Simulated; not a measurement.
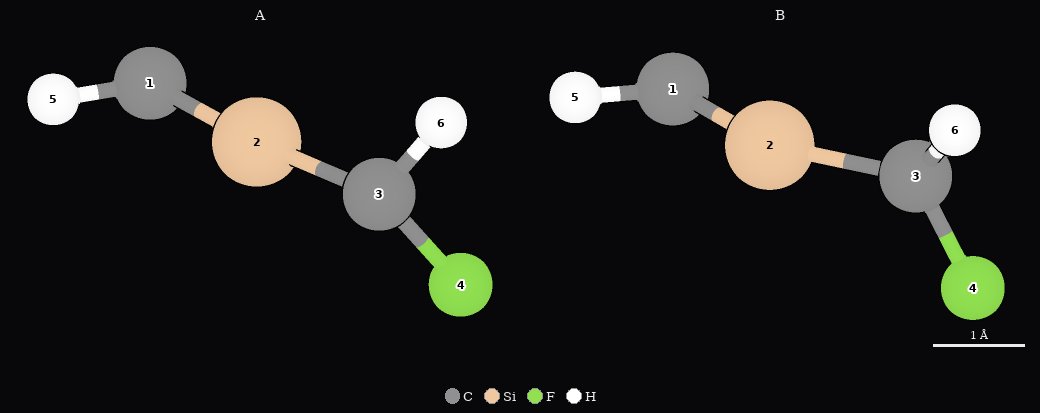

Two geometries of C2H2FSi (charge −1), drawn at one scale. One is the start of a relaxation, the other its converged end. The picture is a ball-and-stick view, seen at a tilt.

Method: RKS PBE0-D4/def2-TZVPD. Set-up: force threshold 0.005 eV/Å; at most 200 steps.

> Which of the two is the end point?

Structure B is the relaxed one. The energy falls by 28.5 kJ/mol in 11 accepted moves (17 points after the start). Largest force component: 1 eV/Å at the start, 0.0031 eV/Å at the end. The line search rejected the trial steps at points 1, 5, 10, 12, 14, 16 of the run, counted from 0. C3 moves most after the best rigid fit: 0.44 Å. Largest moves by element: C 0.44 Å, H 0.18 Å, Si 0.14 Å, F 0.12 Å. Some distances before and after: C3–F4 1.472 → 1.398 Å, Si2–C3 1.809 → 1.753 Å, C1–Si2 1.711 → 1.688 Å, C3–H6 1.109 → 1.087 Å. Bond angles that change, for instance: C1–Si2–C3 174.7° → 152.5°, Si2–C3–H6 115.4° → 123.0°, Si2–C3–F4 115.6° → 122.5°. Cost: 60 s on 2 threads of Intel Xeon Platinum 8259CL @ 2.50GHz (shared host).
